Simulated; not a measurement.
**Equation of state of rock salt CdO**

How stiff is rock salt CdO under hydrostatic load? Each row relaxes cell and atoms at a set pressure. The phase is followed to these pressures whether or not it stays the stable one.

Calculated with an electronic-structure code, PBEsol, PAW files of the set soft_1, cutoff 600 eV, Fermi–Dirac smearing 0.02 eV, k-mesh 10×10×10, no spin polarisation, no spin-orbit coupling.

Reference cell, relaxed at zero pressure with PBEsol (Fm-3m): a = 3.3167 Å, b = 3.3167 Å, c = 3.3167 Å, α = 60.00°, β = 60.00°, γ = 60.00°.

```csv
atom,x,y,z
Cd,0.0000,0.0000,0.0000
O,0.5000,0.5000,0.5000
```

```
V (Å³/atom)    V/V0  P (GPa)  E − E0 (meV/atom)
    13.2865  1.0300   −4.000                5.0
    12.4952  0.9686    4.998                6.1
    11.8568  0.9191   14.997               45.0
    11.5958  0.8989   19.995               73.4
    11.1519  0.8645   29.990              142.2
```

V0 = 12.8999 Å³ an atom, where the residual pressure P0 is −0.002 GPa. **Question.** Fit the Birch–Murnaghan law and give the pressure and the energy at V = 12.1529 Å³ an atom, a row left out above.

With the Eulerian strain f = ½[(V0/V)^(2/3) − 1] and F = (P − P0)/[3f(1 + 2f)^(5/2)], the third-order law is the line F = B0 + (3/2) B0 (B′ − 4) f.

```
       f  F (GPa)
 0.05097   153.88
 0.03682   151.58
 0.02891   150.26
 0.01074   147.17
−0.00975   143.63
```

A straight line through the 5 rows: the means are 0.02354 for f and 149.3 for F, Σ(Δx)² = 0.00223 and ΣΔxΔy = 0.3771, so the slope is 0.3771/0.00223 = 169.12 and the intercept 149.3 − (169.12)(0.02354) = 145.32.

Hence B0 = 145.3 GPa and B′ = 4 + (169.1)/(1.5 × 145.3) = 4.78. For the withheld volume f = 0.02028, F = 148.75 GPa and P = 10.00 GPa. The run itself gives 10.00 GPa, so the estimate misses by 0.00 GPa, a rounding's worth.

Integrating the same law gives E − E0 = (9/2) B0 V0 f²[1 + (B′ − 4) f] + P0(V0 − V), with 1 GPa Å³ = 6.2415 meV: 22.0 meV an atom. The run itself gives 22.0 meV, so the estimate misses by 0.0 meV, a rounding's worth.

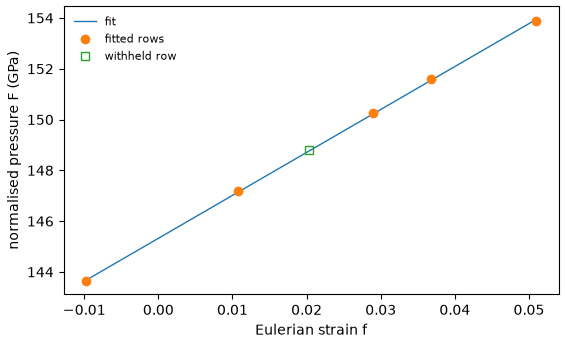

The fitted law, the rows behind it and the withheld row.

Measured cost of this study's runs, whether or not they are used above (cell relaxation, PBEsol, CdO, 2 atoms, k-mesh 10×10×10, cutoff 600 eV): 8 runs, 1.3 to 3.9 s each, on 4 threads of Arm Neoverse V1, shared host.

[Logs are printed without paths, hosts, clocks, repeated set-up lines and the standing remarks that a program may print on its own settings, such as how far it seeks lower states.]
